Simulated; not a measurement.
# NaLaMnMoO$_{6}$: what the fields show

Input

```
crystal:
  lattice:
    - [5.5573520253, 0.0, 0.0]
    - [0.0, 5.597935, 0.0]
    - [-0.0621346986, 0.0, 8.0246239622]
  atoms:
    - { symbol: Na, position: [0.750077, 0.515719, 0.49924] }
    - { symbol: Na, position: [0.249923, 0.015719, 0.50076] }
    - { symbol: La, position: [0.257151, 0.95896, 0.999371] }
    - { symbol: La, position: [0.742849, 0.45896, 0.000629] }
    - { symbol: Mn, position: [0.24767, 0.487619, 0.256069], spin: 4.17 }
    - { symbol: Mn, position: [0.75233, 0.987619, 0.743931], spin: 4.17 }
    - { symbol: Mo, position: [0.755592, 0.996665, 0.270903], spin: 0.21 }
    - { symbol: Mo, position: [0.244408, 0.496665, 0.729097], spin: 0.21 }
    - { symbol: O, position: [0.673352, 0.978303, 0.490606] }
    - { symbol: O, position: [0.034023, 0.810171, 0.277259] }
    - { symbol: O, position: [0.933532, 0.289101, 0.280263] }
    - { symbol: O, position: [0.478167, 0.209658, 0.199219] }
    - { symbol: O, position: [0.54435, 0.735629, 0.200794] }
    - { symbol: O, position: [0.829564, 0.018175, 0.003924] }
    - { symbol: O, position: [0.326648, 0.478303, 0.509394] }
    - { symbol: O, position: [0.965977, 0.310171, 0.722741] }
    - { symbol: O, position: [0.066468, 0.789101, 0.719737] }
    - { symbol: O, position: [0.521833, 0.709658, 0.800781] }
    - { symbol: O, position: [0.45565, 0.235629, 0.799206] }
    - { symbol: O, position: [0.170436, 0.518175, 0.996076] }
basis:
  ecutwfc: 420
kpoints:
  mp_grid: { grid: [6, 6, 6] }
hamiltonian:
  xc: pbe
scf:
  occupations: { method: gaussian, width: 0.01 }
output:
  forces: true
  stress: true
  eigenvalues: true
  populations: true
  write_density: true
  write_potential: true
  elf: true
  volumetric_format: npy
magnetization:
  spin_polarized: true
relax:
  adjacent_minimum: "off"
  f_tol: 0.01
  max_steps: 80
  cell: { stress_tol: 0.05 }
```

Run with:

```sh
dft run input.yaml --threads 12 --pin off --max-ram 40960MiB --backend cpu --events-out ev --progress --plain --runs-dir out
```

Below, planes, directions and counts refer to the conventional cell (a = 5.56 Å, b = 5.60 Å, c = 8.02 Å, α = 90.00°, β = 90.44°, γ = 90.00°).

Space group P2₁; a generated structure, not necessarily the stable one; the SCF solution may not be the lowest one; the program warned that another magnetic order may lie lower; spin-polarised.

Theory: DFT PBE, scalar-relativistic, plane waves, PAW.

Core electrons are frozen (PAW), and the valence fields are smoothed inside the atomic spheres.

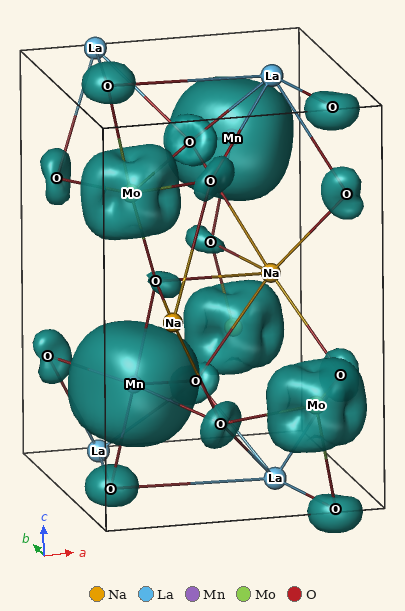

Figure 1. Isosurface of the spin density (up minus down) at +0.04 e/Å³ (teal), seen at an oblique angle. Sticks mark near contacts.

> Describe the spin distribution.

The largest spin moments sit on Mn: +3.8 μB (×2) in one cell of 20 atoms, with smaller moments on other sites: Mo (up to +0.20 μB) and O (up to +0.06 μB): parallel main moments (a ferromagnetic arrangement) in this solution. The cell of the calculation (20 atoms) carries 10.0 μB of net spin moment.

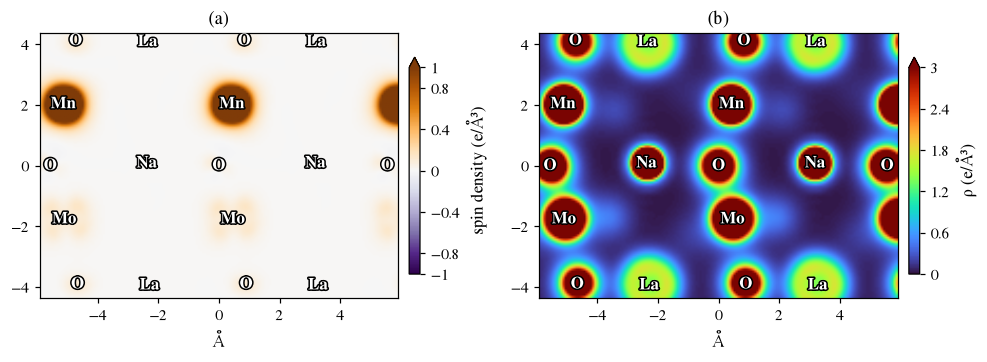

Figure 2. (a) spin density; (b) valence pseudo-density on the (010) plane of the conventional cell.

> Interpret the plot.

Atoms in the plane: Na, La, Mn, Mo and O.
Atoms just off the plane (O, 0.9 Å away) can leave unmarked features too.
Mo–O (1.83 Å): ρ is about 1.3 e/Å³ halfway.
Mn–O (2.08 Å): ρ at the midpoint is about 0.49 e/Å³.
Na–O (2.36 Å): ρ is about 0.15 e/Å³ halfway.
La–O (2.40 Å): ρ is about 0.48 e/Å³ halfway.
Between the atoms the lowest density in this plane is 0.02 e/Å³.

Cost: the PBE cell relaxation behind this (20 atoms in its input) took 3 min of wall time on 12 threads of AMD EPYC 7R43 (Zen 3), with a peak memory of 3.9 GiB. The host was shared, and the program was a development build.
